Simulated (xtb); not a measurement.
CH$_{7}$GeSn: frequency calculation (part 1 of 2)

The run: frequency calculation of CH$_{7}$GeSn, multiplicity 2. Method and program: GFN2-xTB (xtb 6.7.1 later snapshot).

The geometry was optimised with GFN2-xTB.

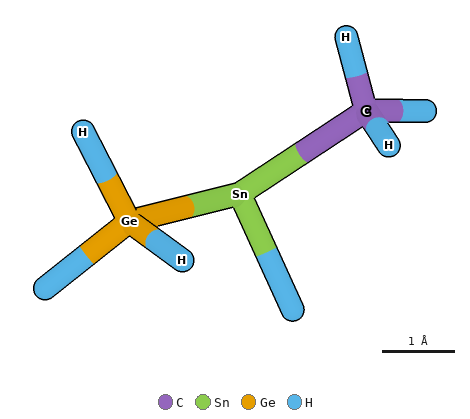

Fig. 1: The structure (stick view, seen at a tilt). Sticks mark near contacts.

The input (mol.xyz):
```
10
CH7GeSn
C     -1.20041     1.36601    -0.80315
Sn    -0.63049    -0.80315    -0.93056
Ge     0.97484    -1.20605     1.17577
H     -0.28740     1.91845    -0.59912
H     -1.90854     1.53735     0.00224
H     -1.63044     1.72679    -1.73128
H      0.60951    -0.70702    -2.20990
H      1.70681    -2.52247     1.26925
H      0.28375    -1.12508     2.52014
H      2.08236    -0.18482     1.30659
```

File .CHRG:
```
0
```

File .UHF:
```
1
```

File detailed.inp:
```
$hess
   sccacc=100
$end
```

Launched with:
```bash
xtb --hess --gfn 2 --input detailed.inp --parallel 1 -- mol.xyz > run.log 2> xtb.err
```

What the program printed:
```
* xtb version 6.7.1
   ID    Z sym.   atoms
    1    6 C      1
    2   50 Sn     2
    3   32 Ge     3
    4    1 H      4-10

           -------------------------------------------------
          |                Calculation Setup                |
           -------------------------------------------------

          program call               : xtb --hess --gfn 2 --input detailed.inp --parallel 1 -- mol.xyz
          coordinate file            : mol.xyz
          omp threads                :                     1

           -------------------------------------------------
          |                 G F N 2 - x T B                 |
           -------------------------------------------------

      * Hamiltonian:
        H0-scaling (s, p, d)           1.850000    2.230000    2.230000
        zeta-weighting                 0.500000
      * Dispersion:
        s8                             2.700000
        a1                             0.520000
        a2                             5.000000
        s9                             5.000000
      * Repulsion:
        kExp                           1.500000    1.000000
        rExp                           1.000000
      * Coulomb:
        alpha                          2.000000
        third order                    shell-resolved
        anisotropic                    true
        a3                             3.000000
        a5                             4.000000
        cn-shift                       1.200000
        cn-exp                         4.000000
        max-rad                        5.000000

          ...................................................
          :                      SETUP                      :
          :.................................................:
          :  # basis functions                  31          :
          :  # atomic orbitals                  29          :
          :  # shells                           15          :
          :  # electrons                        19          :
          :  max. iterations                   250          :
          :  Hamiltonian                  GFN2-xTB          :
          :  restarted?                      false          :
          :  GBSA solvation                  false          :
          :  PC potential                    false          :
          :  electronic temp.          300.0000000     K    :
          :  accuracy                    1.0000000          :
          :  -> integral cutoff          0.2500000E+02      :
          :  -> integral neglect         0.1000000E-07      :
          :  -> SCF convergence          0.1000000E-05 Eh   :
          :  -> wf. convergence          0.1000000E-03 e    :
          :  Broyden damping             0.4000000          :
          :  net charge                          0          :
          :  unpaired electrons                  1          :
          ...................................................

 iter      E             dE          RMSdq      gap      omega  full diag
   1     -9.6493651 -0.964937E+01  0.712E+00    4.37       0.0  T
   2     -9.6308000  0.185651E-01  0.966E+00    4.75       1.0  T
   3     -9.7581003 -0.127300E+00  0.492E+00    4.67       1.0  T
   4     -9.7300307  0.280696E-01  0.403E+00    4.45       1.0  T
   5     -9.7605827 -0.305520E-01  0.216E+00    4.45       1.0  T
   6     -9.7690355 -0.845279E-02  0.677E-01    4.53       1.0  T
   7     -9.7693414 -0.305885E-03  0.428E-01    4.52       1.0  T
   8     -9.7693149  0.265323E-04  0.278E-01    4.53       1.0  T
   9     -9.7694549 -0.140035E-03  0.106E-01    4.52       1.0  T
  10     -9.7694773 -0.223353E-04  0.252E-02    4.52       1.3  T
  11     -9.7694773 -0.488477E-07  0.441E-03    4.52       7.2  T
  12     -9.7694773 -0.425494E-07  0.156E-03    4.52      20.2  T
  13     -9.7694773  0.108195E-08  0.126E-03    4.52      25.1  T
  14     -9.7694773 -0.148754E-08  0.362E-04    4.52      87.2  T
  15     -9.7694773 -0.107633E-09  0.916E-05    4.52     345.1  T

   *** convergence criteria satisfied after 15 iterations ***

         #    Occupation            Energy/Eh            Energy/eV
      -------------------------------------------------------------
         1        2.0000           -0.7771745             -21.1480
       ...           ...                  ...                  ...
         4        2.0000           -0.4737940             -12.8926
         5        2.0000           -0.4727656             -12.8646
         6        2.0000           -0.4388287             -11.9411
         7        2.0000           -0.4383917             -11.9292
         8        2.0000           -0.4141087             -11.2685
         9        2.0000           -0.3985444             -10.8449
        10        1.0000           -0.3568598              -9.7106 (HOMO)
        11                         -0.1906504              -5.1879 (LUMO)
        12                         -0.1736674              -4.7257
        13                         -0.1505982              -4.0980
        14                         -0.1253513              -3.4110
        15                         -0.0928166              -2.5257
       ...                                ...                  ...
        29                          1.2331138              33.5547
      -------------------------------------------------------------
                  HL-Gap            0.1662094 Eh            4.5228 eV
             Fermi-level           -0.3257286 Eh           -8.8635 eV

 SCC (total)                   0 d,  0 h,  0 min,  0.005 sec
 SCC setup                      ...        0 min,  0.000 sec (  1.318%)
 Dispersion                     ...        0 min,  0.000 sec (  0.724%)
 classical contributions        ...        0 min,  0.000 sec (  0.163%)
 integral evaluation            ...        0 min,  0.001 sec ( 12.550%)
 iterations                     ...        0 min,  0.003 sec ( 62.315%)
 molecular gradient             ...        0 min,  0.001 sec ( 21.003%)
 printout                       ...        0 min,  0.000 sec (  1.660%)

         :::::::::::::::::::::::::::::::::::::::::::::::::::::
         ::                     SUMMARY                     ::
         :::::::::::::::::::::::::::::::::::::::::::::::::::::
         :: total energy              -9.694919333669 Eh    ::
         :: gradient norm              0.000052528216 Eh/a0 ::
         :: HOMO-LUMO gap              4.522788398376 eV    ::
         ::.................................................::
         :: SCC energy                -9.769470984609 Eh    ::
         :: -> isotropic ES            0.001172378710 Eh    ::
         :: -> anisotropic ES          0.003464327189 Eh    ::
         :: -> anisotropic XC          0.004167200488 Eh    ::
         :: -> dispersion             -0.005624038207 Eh    ::
         :: repulsion energy           0.074551650940 Eh    ::
         :: add. restraining           0.000000000000 Eh    ::
         :: total charge              -0.000000000000 e     ::
         :::::::::::::::::::::::::::::::::::::::::::::::::::::

           -------------------------------------------------
          |                Numerical Hessian                |
           -------------------------------------------------
step length          :   0.00500
SCC accuracy         : 100.00000
Hessian scale factor :   1.00000
frozen atoms in %    :   0.00000    0
RMS gradient         :   0.00005
estimated CPU  time      0.00 min

writing file <hessian>, containing the non-mass-weighted Hessian matrix in atomic units (Eₕ/Bohr²).

 projected vibrational frequencies (cm⁻¹)
eigval :       -0.00    -0.00    -0.00     0.00     0.00     0.00
eigval :       28.74    64.96    94.61   165.85   249.93   270.72
eigval :      389.29   411.86   436.96   586.92   653.62   728.72
eigval :      849.71   867.90  1186.50  1343.84  1430.01  1450.76
eigval :     1820.45  1914.62  1945.82  2975.12  3010.67  3025.60
           -------------------------------------------------
          |                Property Printout                |
           -------------------------------------------------

    * Orbital Energies and Occupations

         #    Occupation            Energy/Eh            Energy/eV
      -------------------------------------------------------------
         1        2.0000           -0.7771742             -21.1480
         2        2.0000           -0.6133124             -16.6891
         3        2.0000           -0.5764401             -15.6857
         4        2.0000           -0.4737942             -12.8926
         5        2.0000           -0.4727657             -12.8646
         6        2.0000           -0.4388288             -11.9411
         7        2.0000           -0.4383918             -11.9292
         8        2.0000           -0.4141087             -11.2685
         9        2.0000           -0.3985444             -10.8449
        10        1.0000           -0.3568599              -9.7107 (HOMO)
        11                         -0.1906504              -5.1879 (LUMO)
        12                         -0.1736675              -4.7257
        13                         -0.1505982              -4.0980
        14                         -0.1253513              -3.4110
        15                         -0.0928166              -2.5257
        16                         -0.0515460              -1.4026
        17                         -0.0148439              -0.4039
        18                          0.0028101               0.0765
        19                          0.0381559               1.0383
        20                          0.1507880               4.1032
        21                          0.1600987               4.3565
       ...                                ...                  ...
        29                          1.2331137              33.5547
      -------------------------------------------------------------
                  HL-Gap            0.1662095 Eh            4.5228 eV
             Fermi-level           -0.3257286 Eh           -8.8635 eV

     #   Z          covCN         q      C6AA      α(0)
     1   6          3.633    -0.160    24.060     7.060
     2  50          2.668     0.144   394.111    39.306
     3  32          3.719     0.095   169.932    23.403
     4   1          0.925     0.045     2.379     2.412
     5   1          0.925     0.038     2.475     2.460
     6   1          0.925     0.042     2.422     2.434
     7   1          0.897    -0.099     5.554     3.688
     8   1          0.936    -0.035     3.739     3.023
     9   1          0.935    -0.043     3.928     3.099
    10   1          0.935    -0.026     3.555     2.948

 Mol. C6AA /au·bohr⁶  :       2537.198119
 Mol. C8AA /au·bohr⁸  :     173871.650374
 Mol. α(0) /au        :         89.833551

Wiberg/Mayer (AO) data.
largest (>0.10) Wiberg bond orders for each atom
```

Run time: the xtb run behind this (10 atoms in its input) took 0.16 s on one thread of Arm Neoverse V1. The host was shared with other jobs.
